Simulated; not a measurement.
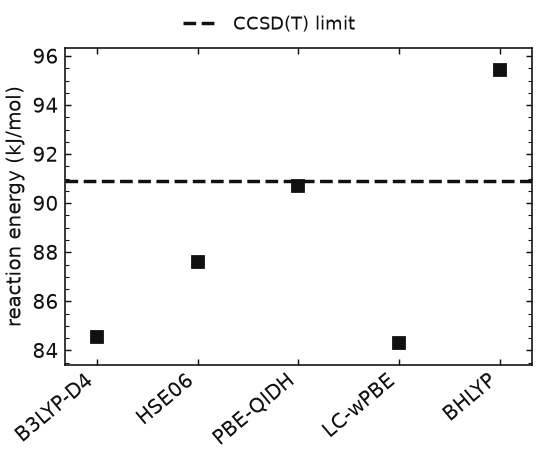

Electronic reaction energy of GeH₄Se ([GeH3][SeH]) + SiHSeF₃ (F[Si](F)(F)[SeH]) → SiH₂Se₂F₂ (F[Si](F)([SeH])[SeH]) + GeH₃F ([F][GeH3]) (SMILES in brackets) at several levels (functionals in def2-TZVPP unless a basis is named), isolated molecules at PBE0-D4 triple-zeta geometries, minima by their frequencies, no zero-point or thermal terms. The line is frozen-core CCSD(T) at the basis limit (MP2 extrapolated from triple and quadruple zeta, plus CCSD(T) less MP2 in a smaller set). PBE-QIDH holds a correlation term that converges slowly with the basis, so part of the distance to the limit is basis error. No dispersion term is added to HSE06, PBE-QIDH, LC-wPBE and BHLYP.

Question: What do zero-point energy and temperature add?

Answer: Zero-point change −0.3 kJ/mol; at 298.15 K and 1 bar the CCSD(T) limit plus thermal terms gives an enthalpy of reaction of 90.8 and a free energy of 96.9 kJ/mol (harmonic PBE0-D4 modes, ideal gas).

Question: Give the values.

Answer:
```
        level  kJ/mol  less CCSD(T) limit
     B3LYP-D4    84.6                −6.4
        HSE06    87.6                −3.3
     PBE-QIDH    90.7                −0.2
      LC-wPBE    84.3                −6.6
        BHLYP    95.4                 4.5
CCSD(T) limit    90.9                 0.0
```

Known limits of this run: no scalar relativity up to krypton; outer-core shells are correlated without core-valence functions, which makes the correlated values less sure.
